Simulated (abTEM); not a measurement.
# Intensity of 002 against tilt in ScS

ScS in the cubic space group Fm3̄m, with a = 5.215 Å. A beam of 200 keV electrons is tilted in steps through the Bragg condition of 002 (1.0 on the axis, a tilt of 4.81 mrad), in a multislice simulation (abTEM) with the atoms at rest. It is also turned 55 mrad off the zone axis [110], so that at the Bragg condition 92 % or more of the intensity stays in the row of reflections through the direct beam and 002.

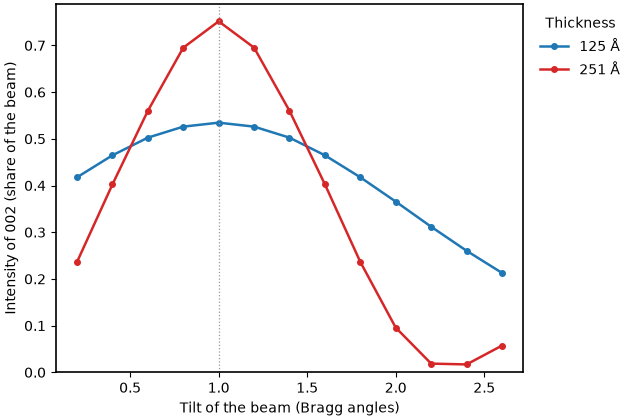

Behind 125 Å the curve is a single broad hump of 53 %. Behind 251 Å the highest value shown is 75 %, at the Bragg condition.

Measured cost: 41 s on 1 thread of Arm Neoverse N1, shared host (abTEM, rocking curves, ScS).
